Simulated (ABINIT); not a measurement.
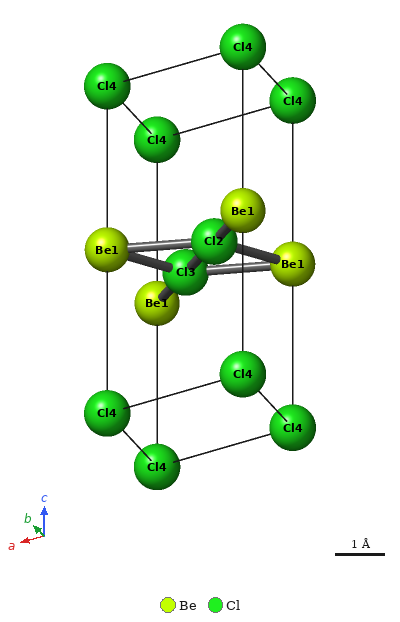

Fig. 1: The structure as given in the input (ball-and-stick view of the cell of the calculation, seen at an oblique angle; atoms are numbered from 1 in the order of the input). An atom can appear more than once, as a periodic image.

Optical-spectrum calculation, with input and output: BeCl₃ (part 1 of 2)

The run: optical-spectrum calculation of BeCl₃ (4 atoms in the cell). Method and program: Kohn-Sham DFT of a periodic cell, PBE, PseudoDojo NC SR PBE v0.5 stringent, no spin polarisation (ABINIT 10.8.3).

The structure was built on a prototype by a generator; it need not be a known phase. The geometry was changed: volume scaled by 0.96.

## Input file
```
# Datasets
ndtset 3

# Pseudopotentials
pp_dirpath "./"
pseudos "Be.upf, Cl.upf"

# Structure
structure "poscar:POSCAR"
natom 4
chkprim 0
chksymtnons 0
tolsym 1.0e-6

# Plane-wave basis
ecut 1442.203471 eV

# k points
ngkpt 4 4 2
nshiftk 1
shiftk 0.0 0.0 0.5
istwfk *1

# Exchange and correlation
ixc 11

# Bands and occupations
occopt 3
tsmear 0.00183747

# SCF cycle
nstep 80
diemix 0.3

# Output
iomode 3
prteig 0
prtebands 0

# Dataset 1: ground state
nband1 17
tolvrs1 1.0e-12
prtden1 1
prtwf1 0
kptopt1 1

# Dataset 2: empty bands at fixed density
iscf2 -3
getden2 1
nband2 22
nbdbuf2 4
tolwfr2 1.0e-12
nstep2 120
prtden2 0
kptopt2 1

# Dataset 3: wave functions and velocity matrix elements in the full zone
optdriver3 8
wfk_task3 "wfk_optics_fullbz"
getwfk3 2
nband3 18
kptopt3 1
prtevk3 1
inclvkb3 2
```

## File POSCAR
```
BeCl3
1.0
    3.9995321592      0.0000000000      0.0000000000
   -1.9997660796      3.4636964565      0.0000000000
    0.0000000000      0.0000000000      7.1200819492
Be Cl
1 3
Direct
    0.0000000000      0.0000000000      0.5000000000  Be
    0.3333333300      0.6666666700      0.5000000000  Cl
    0.6666666700      0.3333333300      0.5000000000  Cl
    0.0000000000      0.0000000000      0.0000000000  Cl
```

## File optic.abi
```
&FILES
 ddkfile_1 = 'runo_DS3_1_EVK.nc',
 ddkfile_2 = 'runo_DS3_2_EVK.nc',
 ddkfile_3 = 'runo_DS3_3_EVK.nc',
 wfkfile = 'runo_DS3_WFK.nc'
/
&PARAMETERS
 broadening = 0.003675,
 domega = 0.002,
 maxomega = 0.8,
 scissor = 0.000000,
 tolerance = 0.002
/
&COMPUTATIONS
 num_lin_comp = 2,
 lin_comp = 11,33,
 num_nonlin_comp = 0
/
```

Hardware: 1 thread of Intel Xeon (Sapphire Rapids), 32 GiB of memory available, shared host.

Command:
```bash
abinit run.abi > log 2>&1
optic optic.abi > optic.log 2>&1
```

## Output
```
.Version 10.8.3 of ABINIT
 DATASET    1 : space group P6/m m m (#191); Bravais hP (primitive hexag.)
================================================================================
 Values of the parameters that define the memory need for DATASET  1.
     intxc =       0    ionmov =       0      iscf =       7    lmnmax =       6
     lnmax =       6     mgfft =      90  mpssoang =       3    mqgrid =    4410
     natom =       4  nloc_mem =       1    nspden =       1   nspinor =       1
    nsppol =       1      nsym =      24    n1xccc =    2501    ntypat =       2
    occopt =       3   xclevel =       2
       mpw =       12296          nfft =      225000          nkpt =           4
================================================================================
================================================================================

 DATASET    2 : space group P6/m m m (#191); Bravais hP (primitive hexag.)
================================================================================
 Values of the parameters that define the memory need for DATASET  2.
     intxc =       0    ionmov =       0      iscf =      -3    lmnmax =       6
     lnmax =       6     mgfft =      90  mpssoang =       3    mqgrid =    4410
     natom =       4  nloc_mem =       1    nspden =       1   nspinor =       1
    nsppol =       1      nsym =      24    n1xccc =    2501    ntypat =       2
    occopt =       3   xclevel =       2
       mpw =       12296          nfft =      225000          nkpt =           4
================================================================================
================================================================================

 DATASET    3 : space group P6/m m m (#191); Bravais hP (primitive hexag.)
================================================================================
 Values of the parameters that define the memory need for DATASET  3.
     intxc =       0    ionmov =       0      iscf =       7    lmnmax =       6
     lnmax =       6     mgfft =      90  mpssoang =       3    mqgrid =    4410
     natom =       4  nloc_mem =       1    nspden =       1   nspinor =       1
    nsppol =       1      nsym =      24    n1xccc =    2501    ntypat =       2
    occopt =       3   xclevel =       2
       mpw =       12296          nfft =      225000          nkpt =           4
================================================================================
================================================================================

--------------------------------------------------------------------------------
------------- Echo of variables that govern the present computation ------------
--------------------------------------------------------------------------------
 -outvars: echo values of preprocessed input variables --------
            acell      1.0000000000E+00  1.0000000000E+00  1.0000000000E+00 Bohr
              amu      9.01218200E+00  3.54527000E+01
          chkprim           0
      chksymtnons           0
           diemix      3.00000000E-01
             ecut      5.30000000E+01 Hartree
           getden1          0
           getden2          1
           getden3          0
           getwfk1          0
           getwfk2          0
           getwfk3          2
             iscf1          7
             iscf2         -3
             iscf3          7
              ixc          11
           jdtset        1    2    3
         kptrlatt        4    0    0      0    4    0      0    0    2
          kptrlen      2.69100098E+01
            natom           4
            nband1         17
            nband2         22
            nband3         18
           nbdbuf1          0
           nbdbuf2          4
           nbdbuf3          0
           ndtset           3
            ngfft          50      50      90
             nkpt           4
            nstep1         80
            nstep2        120
            nstep3         80
             nsym          24
           ntypat           2
           occopt           3
        optdriver1          0
        optdriver2          0
        optdriver3          8
           prtden1          1
           prtden2          0
           prtden3          1
        prtebands           0
           prteig           0
           prtevk1          0
           prtevk2          0
           prtevk3          1
            prtwf1          0
            prtwf2          1
            prtwf3          1
            rprim      7.5580204126E+00  0.0000000000E+00  0.0000000000E+00
                      -3.7790102063E+00  6.5454376861E+00  0.0000000000E+00
                       0.0000000000E+00  0.0000000000E+00  1.3455004878E+01
           shiftk      0.00000000E+00  0.00000000E+00  5.00000000E-01
          spgroup         191
           tolsym      1.00000000E-06
           tolvrs1     1.00000000E-12
           tolvrs2     0.00000000E+00
           tolvrs3     0.00000000E+00
           tolwfr1     0.00000000E+00
           tolwfr2     1.00000000E-12
           tolwfr3     0.00000000E+00
           tsmear      1.83747000E-03 Hartree
            typat      1  2  2  2
         wfk_task1          0
         wfk_task2          0
         wfk_task3          7
           xangst      0.0000000000E+00  0.0000000000E+00  3.5600409746E+00
                       5.2669898377E-16  2.3091309710E+00  3.5600409746E+00
                       1.9997660796E+00  1.1545654855E+00  3.5600409746E+00
                       0.0000000000E+00  0.0000000000E+00  0.0000000000E+00
            xcart      0.0000000000E+00  0.0000000000E+00  6.7275024390E+00
                       9.9531683013E-16  4.3636251240E+00  6.7275024390E+00
                       3.7790102063E+00  2.1818125620E+00  6.7275024390E+00
                       0.0000000000E+00  0.0000000000E+00  0.0000000000E+00
             xred      0.0000000000E+00  0.0000000000E+00  5.0000000000E-01
                       3.3333333333E-01  6.6666666667E-01  5.0000000000E-01
                       6.6666666667E-01  3.3333333333E-01  5.0000000000E-01
                       0.0000000000E+00  0.0000000000E+00  0.0000000000E+00
            znucl        4.00000   17.00000

================================================================================

 chkinp: Checking input parameters for consistency, jdtset=   1.

 chkinp: Checking input parameters for consistency, jdtset=   2.

 chkinp: Checking input parameters for consistency, jdtset=   3.

================================================================================
== DATASET  1 ==================================================================

--- !DatasetInfo
iteration_state: {dtset: 1, }
dimensions: {natom: 4, nkpt: 4, mband: 17, nsppol: 1, nspinor: 1, nspden: 1, mpw: 12296, }
cutoff_energies: {ecut:  53.0, pawecutdg:  -1.0, }
electrons: {nelect:   2.50000000E+01, charge:   0.00000000E+00, occopt:   3.00000000E+00, tsmear:   1.83747000E-03, }
meta: {optdriver: 0, ionmov: 0, optcell: 0, iscf: 7, paral_kgb: 0, }
...

 Exchange-correlation functional for the present dataset will be:
  GGA: Perdew-Burke-Ernzerhof functional - ixc=11
  J.P.Perdew, K.Burke, M.Ernzerhof, PRL 77, 3865 (1996)

 Real(R)+Recip(G) space primitive vectors, cartesian coordinates (Bohr,Bohr^-1):
 R(1)=  7.5580204  0.0000000  0.0000000  G(1)=  0.1323098  0.0763891  0.0000000
 R(2)= -3.7790102  6.5454377  0.0000000  G(2)=  0.0000000  0.1527782  0.0000000
 R(3)=  0.0000000  0.0000000 13.4550049  G(3)=  0.0000000  0.0000000  0.0743218
 Unit cell volume ucvol=  6.6562651E+02 bohr^3
 Angles (23,13,12)=  9.00000000E+01  9.00000000E+01  1.20000000E+02 degrees

 getcut: wavevector=  0.0000  0.0000  0.0000  ngfft=  50  50  90
         ecut(hartree)=     53.000   => boxcut(ratio)=   2.01918

--- Pseudopotential description ------------------------------------------------
- pspini: atom type   1  psp file is ./Be.upf
   4.00000   4.00000  171031                  znucl, zion, pspdat
12 -101130 1 -1 1358                          pspcod,pspxc,lmax,lloc,mmax
     nproj     2     2     0

- pspini: atom type   2  psp file is ./Cl.upf
  17.00000   7.00000  171031                  znucl, zion, pspdat
12 -101130 2 -1 1028                          pspcod,pspxc,lmax,lloc,mmax
     nproj     2     2     2

   7.57516035E+02                                ecore*ucvol(ha*bohr**3)
--------------------------------------------------------------------------------

================================================================================

--- !BeginCycle
iteration_state: {dtset: 1, }
solver: {iscf: 7, nstep: 80, nline: 4, wfoptalg: 0, }
tolerances: {tolvrs: 1.00E-12, }
...

     iter   Etot(hartree)      deltaE(h)  residm     vres2
 ETOT  1  -63.047547004914    -6.305E+01 1.069E-01 6.602E+03
 ETOT  2  -63.129811087659    -8.226E-02 1.407E-03 4.717E+03
 ETOT  3  -63.048967468913     8.084E-02 5.976E-03 5.003E+03
 ETOT  4  -63.147052013733    -9.808E-02 6.551E-04 3.566E+03
 ETOT  5  -63.198131788401    -5.108E-02 1.590E-03 1.377E+03
 ETOT  6  -63.219082034864    -2.095E-02 3.756E-04 5.400E+02
 ETOT  7  -63.181517845591     3.756E-02 2.297E-04 1.609E+03
 ETOT  8  -63.221852783935    -4.033E-02 3.482E-05 3.805E+02
 ETOT  9  -63.221048436400     8.043E-04 1.250E-05 4.046E+02
 ETOT 10  -63.226704618520    -5.656E-03 2.623E-06 2.071E+02
 ETOT 11  -63.230670028185    -3.965E-03 2.444E-06 7.576E+01
 ETOT 12  -63.231272518754    -6.025E-04 7.537E-07 5.600E+01
 ETOT 13  -63.232966879477    -1.694E-03 9.580E-07 8.280E-01
 ETOT 14  -63.232968126906    -1.247E-06 2.954E-07 7.916E-01
 ETOT 15  -63.232944465252     2.366E-05 2.962E-07 1.557E+00
 ETOT 16  -63.232992445487    -4.798E-05 1.222E-07 5.395E-03
 ETOT 17  -63.232992225081     2.204E-07 1.156E-07 1.256E-02
 ETOT 18  -63.232992607916    -3.828E-07 4.715E-08 1.901E-04
 ETOT 19  -63.232992578324     2.959E-08 4.520E-08 1.147E-03
 ETOT 20  -63.232992613394    -3.507E-08 1.969E-08 1.301E-05
 ETOT 21  -63.232992613729    -3.351E-10 1.783E-08 2.351E-06
 ETOT 22  -63.232992613801    -7.160E-11 1.556E-08 1.640E-08
 ETOT 23  -63.232992613803    -1.855E-12 1.723E-08 1.830E-08
 ETOT 24  -63.232992613801     2.068E-12 1.335E-08 4.787E-11
 ETOT 25  -63.232992613800     7.034E-13 1.862E-08 3.244E-12
 ETOT 26  -63.232992613803    -3.027E-12 1.468E-08 1.012E-13

 At SCF step   26       vres2   =  1.01E-13 < tolvrs=  1.00E-12 =>converged.

 Cartesian components of stress tensor (hartree/bohr^3)
  sigma(1 1)= -6.01442620E-04  sigma(3 2)=  0.00000000E+00
  sigma(2 2)= -6.01442622E-04  sigma(3 1)=  0.00000000E+00
  sigma(3 3)=  2.30756852E-04  sigma(2 1)=  0.00000000E+00
```

Run time: the ABINIT run behind this (4 atoms in its input) needed 1.8 min on one thread of Intel Xeon Platinum 8488C (Sapphire Rapids). The machine was shared with other jobs.
